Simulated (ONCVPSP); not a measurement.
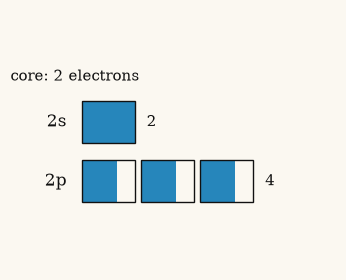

Figure 1. The valence shells of the reference configuration: a box for each of the 2l + 1 orbitals, shaded by the share of the shell that is filled, with the electron count at the right.

Pseudopotential generation, with input and output: F

Fluorine (F, Z = 9), core [He], reference valence 2s2 2p4 (an ion of charge +1), valence charge 7. Computed at this level: ONCV potential, PBEsol, scalar-relativistic, made with ONCVPSP 4.0.1.

**Summary**

- outcome: generated, with a ghost state
- cutoffs needed: 99 Ha and 541 Ha (the cutoffs at which the residual kinetic energy of the hardest occupied pseudo-wave falls to 1 and 0.1 mHa per electron)
- ghost test: GHOST(-) flagged for s at -295037.7 eV; GHOST(+) flagged for d at 31.8 eV (flags above 300 eV left out)
- largest excitation error: +1260 meV (all-electron minus pseudo) for 2s2 2p2, out of 4 test configurations
- rms error of d²Exc/dni dnj: 1.82 mHa without and 1.73 mHa with the model core
- clearest signs, in the scattering phases, of states that the all-electron atom lacks: d near 1.2 Ha
- range over which the phases arctan(r R′/R) at the test radius agree within 0.05 rad (a looser test near the poles than one of phase shifts): s: over the whole range computed; p: over the whole range computed; d: up to about 1.0 Ha; f: not judged, local potential alone
- hardware: 1 CPU thread, shared host
- wall time: 2.5 s

**Remarks**

The potential has a bound ghost state, so it can't be used as it stands. An excitation error of 1260 meV in its own tests makes this a poorly transferable potential. Warnings of the program, in the generation or the tests: wellstate: negative energy specified for n= 3 l= 0.

**Input**
```
# ATOM AND REFERENCE CONFIGURATION
# atsym  z   nc   nv     iexc    psfile
  F 9.00    1    2  -116133      upf
#
#   n    l    f
    1    0    2.00
    2    0    2.00
    2    1    4.00
#
# PSEUDOPOTENTIAL AND OPTIMIZATION
# lmax
    2
#
#   l,   rc,      ep,       ncon, nbas, qcut
    0    0.55    0.00    4    8   10.40
    1    1.55    0.00    4    7    7.40
    2    1.45    0.29    3    7    6.20
#
# LOCAL POTENTIAL
# lloc, lpopt,  rc(5),   dvloc0
    4    5    0.50    3.00
#
# VANDERBILT-KLEINMAN-BYLANDER PROJECTORs
# l, nproj, debl
    0    2    1.70
    1    2    3.80
    2    2    3.60
#
# MODEL CORE CHARGE
# icmod, fcfact, rcfact
    2    0.40    0.85
#
# LOG DERIVATIVE ANALYSIS
# epsh1, epsh2, depsh
   -3.00    5.00    0.02
#
# OUTPUT GRID
# rlmax, drl
    6.00    0.01
#
# TEST CONFIGURATIONS
# ncnf
    4
# nvcnf
#   n    l    f
    2
    2    0    2.00
    2    1    5.00
#
    2
    2    0    2.00
    2    1    3.00
#
    2
    2    0    2.00
    2    1    2.00
#
    2
    2    0    1.00
    2    1    5.00
#
```

Launched with:
```bash
oncvpsp.x < F.dat > F.out
```

**Log (extracts)**
```
ONCVPSP  (Optimized Norm-Conservinng Vanderbilt PSeudopotential)
scalar-relativistic version 4.0.1

#   n    l    f        energy (Ha)
    1    0    2.00    -2.5058711E+01
    2    0    2.00    -1.7339173E+00
    2    1    4.00    -1.0370707E+00

Reference configufation results
  iterations    23
  all-electron total energy (Ha)   -9.87380723D+01

Begin loop to  construct optimized pseudo wave functions
and semi-local pseudopoentials for all angular momenta

WARNING wellstate: negative energy specified for n= 3 l=  0
WARNING scattering state with energy  0.25000000
WARNING will be used for the first projector

   Wellstate for l =  0  n =  3
     eigenvalue =   0.2500
     asymptotic potential =   0.7500
     half-point radius =  2.3400

Calculating optimized projector #   1

 for l=   0

    Fraction of norm inside rc  0.140017
    Optimizing pswf for qcut=  10.41 a_B^-1,  ecut=  54.17 Ha
    Residual kinetic energy error=  1.70D-03 Ha

    Energy error per electron        Cutoff
         Ha          eV             Ha
         0.01000     0.27211       38.33
         0.00100     0.02721       98.86
         0.00010     0.00272      540.72
         0.00001     0.00027      719.39

Calculating optimized projector #   2

 for l=   0

    Fraction of norm inside rc  0.025578
    Optimizing pswf for qcut=  10.41 a_B^-1,  ecut=  54.17 Ha
    Residual kinetic energy error=  1.55D-03 Ha

    Energy error per electron        Cutoff
         Ha          eV             Ha
         0.01000     0.27211       27.27
         0.00100     0.02721       91.19
         0.00010     0.00272      371.92
         0.00001     0.00027      710.67

   Wellstate for l =  1  n =  5
     eigenvalue =   2.7629
     asymptotic potential =   3.2629
     half-point radius =  3.6164

Calculating optimized projector #   1

 for l=   1

    Fraction of norm inside rc  0.866815
    Optimizing pswf for qcut=   7.40 a_B^-1,  ecut=  27.35 Ha
    Residual kinetic energy error=  3.14D-04 Ha

    Energy error per electron        Cutoff
         Ha          eV             Ha
         0.01000     0.27211       20.49
         0.00100     0.02721       25.17
         0.00010     0.00272       49.28
         0.00001     0.00027       65.87

Calculating optimized projector #   2

 for l=   1

    Fraction of norm inside rc  0.103288
    Optimizing pswf for qcut=   7.40 a_B^-1,  ecut=  27.35 Ha
    Residual kinetic energy error=  1.89D-03 Ha

    Energy error per electron        Cutoff
         Ha          eV             Ha
         0.01000     0.27211       22.49
         0.00100     0.02721       30.48
         0.00010     0.00272       75.85
         0.00001     0.00027       88.41

   Wellstate for l =  2  n =  3
     eigenvalue =   0.2900
     asymptotic potential =   0.7900
     half-point radius =  3.7888

   Wellstate for l =  2  n =  5
     eigenvalue =   3.8900
     asymptotic potential =   4.3900
     half-point radius =  2.9752

Calculating optimized projector #   1

 for l=   2

    Fraction of norm inside rc  0.053884
    Optimizing pswf for qcut=   6.20 a_B^-1,  ecut=  19.21 Ha
    Residual kinetic energy error=  3.99D-05 Ha

    Energy error per electron        Cutoff
         Ha          eV             Ha
         0.01000     0.27211        5.35
         0.00100     0.02721       11.29
         0.00010     0.00272       16.92
         0.00001     0.00027       47.22

Calculating optimized projector #   2

 for l=   2

    Fraction of norm inside rc  0.130558
    Optimizing pswf for qcut=   6.20 a_B^-1,  ecut=  19.21 Ha
    Residual kinetic energy error=  4.22D-03 Ha

    Energy error per electron        Cutoff
         Ha          eV             Ha
         0.01000     0.27211       16.49
         0.00100     0.02721       23.61
         0.00010     0.00272       70.83
         0.00001     0.00027      115.70

Construct Vanderbilt / Kleinmman-Bylander projectors

B matrix Hermiticity error, ll=   0
   1   2    9.8779E-05

  Orthonormal projector coefficients -1.1254E+04  1.2605E+01

B matrix Hermiticity error, ll=   1
   1   2    1.2568E-04

  Orthonormal projector coefficients -5.2528E+00 -2.4534E+00

B matrix Hermiticity error, ll=   2
   1   2   -5.3852E-05

  Orthonormal projector coefficients -1.9959E+01 -3.3259E+00

Model core correction analysis
  based on d2Exc/dn_idn_j

d2excae - all-electron derivatives

   -6.080682D-02   -5.492176D-02
   -5.492345D-02   -5.597757D-02

d2excps - pseudofunction derivatives with no core correction

   -6.014335D-02   -5.745164D-02
   -5.745236D-02   -5.570847D-02

rms 2nd derivative error    1.824028E-03

amplitude prefactor, scale prefactor
    8.2304    1.2477

d2excps - pseudofunction derivatives with core correction

   -5.893663D-02   -5.694573D-02
   -5.694618D-02   -5.548993D-02

rms 2nd derivative error    1.726507E-03

Pseudoatom total energy  -22.827499

Diagnostic tests using Vanderbilt-Kleinman-Bylander pseudopotentials
  1 or more projectors used as specified by nproj input data

   l    rcore       rmatch      e in        delta e   norm test  slope test

   0   0.5513508   0.5680910  -1.7339173   0.0000090   1.0000785   1.0000502
   0   0.5513508   0.5680910   0.2500000   0.0001835   1.0003913   1.0003913

   1   1.5519534   1.5990740  -1.0370707  -0.0000026   1.0000474   1.0000557
   1   1.5519534   1.5990740   2.7629293   0.0000439   1.0000842   1.0000842

   2   1.4531180   1.4972378   0.2900000  -0.0001324   1.0006118   1.0006118
   2   1.4531180   1.4972378   3.8900000   0.0000383   0.9995278   0.9995278

 Testing for bound ghosts
   n   l    E NL Schr. Eq   E Basis Diag.   E Cutoff

       0                   -10842.436726    853.86  WARNING - GHOST(-)
   1   0       -1.733908       -1.353275    853.86

   2   1       -1.037073       -1.036846     92.48

   3   2       -0.062856        0.289781    120.80

 Testing for highly-localized positive-energy ghosts
       l    <radius>/rc     E Basis Diag.   E Cutoff

       0        0.331073      156.062456    853.86  WARNING - GHOST(+)

       0        0.400442      324.873033    853.86  WARNING - GHOST(+)

       2        0.584291        1.169915    120.80  WARNING - GHOST(+)

Test configuration 0

   n   l     f        eae           eps        diff
   1   0  2.0000  -25.05871057
   2   0  2.0000   -1.73391728   -1.73390824    9.05D-06
   2   1  4.0000   -1.03707069   -1.03707333   -2.64D-06

    Total energies and differences
      AE_ref= -9.87380723D+01  AE_tst= -9.87380723D+01  dif=  0.00D+00
      PS_ref= -2.28274992D+01  PS_tst= -2.28274992D+01  dif=  2.49D-14
      PSP excitation error= -2.49D-14

Test configuration 1

   n   l     f        eae           eps        diff
   1   0  2.0000  -24.29729709
   2   0  2.0000   -1.09221012   -1.09009200    2.12D-03
   2   1  5.0000   -0.40614829   -0.41003105   -3.88D-03

    Total energies and differences
      AE_ref= -9.87380723D+01  AE_tst= -9.94479506D+01  dif= -7.10D-01
      PS_ref= -2.28274992D+01  PS_tst= -2.35403014D+01  dif= -7.13D-01
      PSP excitation error=  2.92D-03

Test configuration 2

   n   l     f        eae           eps        diff
   1   0  2.0000  -26.01773783
   2   0  2.0000   -2.48991970   -2.48442332    5.50D-03
   2   1  3.0000   -1.79621314   -1.77691744    1.93D-02

    Total energies and differences
      AE_ref= -9.87380723D+01  AE_tst= -9.73313756D+01  dif=  1.41D+00
      PS_ref= -2.28274992D+01  PS_tst= -2.14287498D+01  dif=  1.40D+00
      PSP excitation error=  7.95D-03

Test configuration 3

   n   l     f        eae           eps        diff
   1   0  2.0000  -27.15917811
   2   0  2.0000   -3.34176194   -3.31792010    2.38D-02
   2   1  2.0000   -2.66750771   -2.60537030    6.21D-02

    Total energies and differences
      AE_ref= -9.87380723D+01  AE_tst= -9.51084546D+01  dif=  3.63D+00
      PS_ref= -2.28274992D+01  PS_tst= -1.92441801D+01  dif=  3.58D+00
      PSP excitation error=  4.63D-02

Test configuration 4

   n   l     f        eae           eps        diff
   1   0  2.0000  -25.05902907
   2   0  1.0000   -1.74046665   -1.74795714   -7.49D-03
   2   1  5.0000   -1.04174687   -1.05051212   -8.77D-03

    Total energies and differences
      AE_ref= -9.87380723D+01  AE_tst= -9.80402853D+01  dif=  6.98D-01
      PS_ref= -2.28274992D+01  PS_tst= -2.21303554D+01  dif=  6.97D-01
      PSP excitation error=  6.43D-04
```

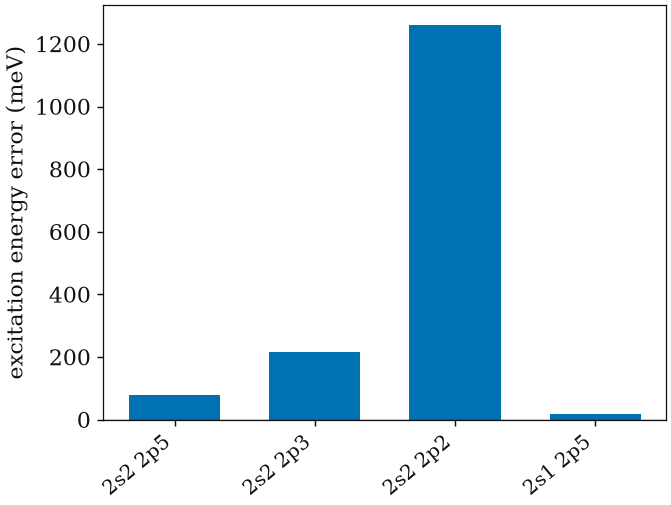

Figure 2. Errors, all-electron minus pseudo, of the energies of valence configurations relative to the unpolarised reference 2s2 2p4.

- Worst configuration: 2s2 2p2 (charge +3): the error is +1260 meV on an all-electron energy of +98.77 eV relative to the reference, or 1.3 %.
- Configurations within 10 meV and within 50 meV: 0 and 1 of 4. The potential isn't sound: its ghost test gives GHOST(-) flagged for s at -295037.7 eV; GHOST(+) flagged for d at 31.8 eV (flags above 300 eV left out).

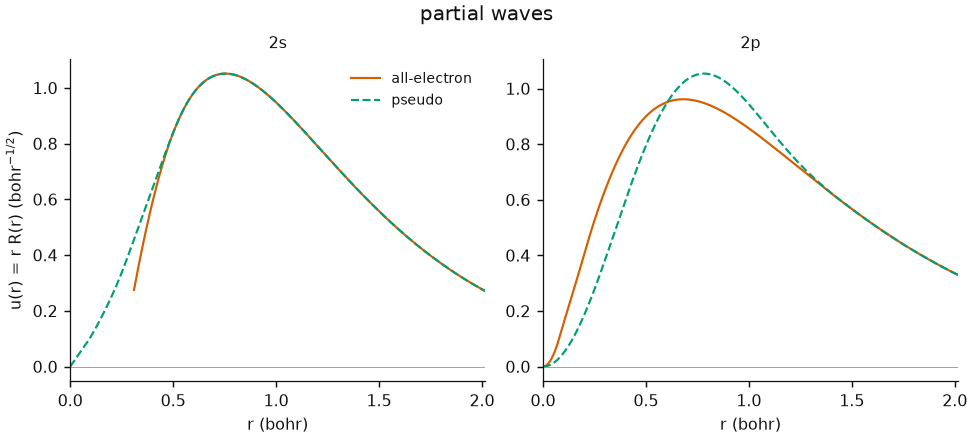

Figure 3. All-electron valence functions (solid) with their pseudo partners (dashed). The innermost oscillations of some all-electron curves aren't drawn. Reference configuration 2s2 2p4.

- Matching radii: 2s at 0.55 bohr; 2p at 1.55 bohr. The curves merge smoothly, so the plot gives these only roughly.
- Nodes of the pseudo-waves: 2s has no node; 2p has no node.

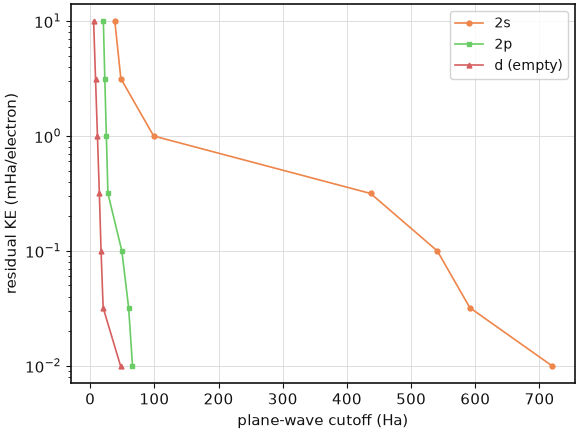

Figure 4. Residual kinetic energy of the pseudo-waves (the first of each channel, and further valence shells) beyond the plane-wave cutoff, as the generator prints it.

- Cutoffs for the occupied states: 99 Ha for 1 mHa and 541 Ha for 0.1 mHa per electron. The first is set by 2s.
- Cutoffs for 1 mHa per electron: 2s: 99 Ha; 2p: 25 Ha; d (empty): 11 Ha.
- Hardest wave at 1 mHa per electron: 2s, with rc = 0.55 bohr and qcut = 10.4 1/bohr. The optimisation minimises, but can't always remove, the kinetic energy above qcut²/2 = 54.1 Ha, and a larger rc would as a rule soften the wave at some cost in transferability.
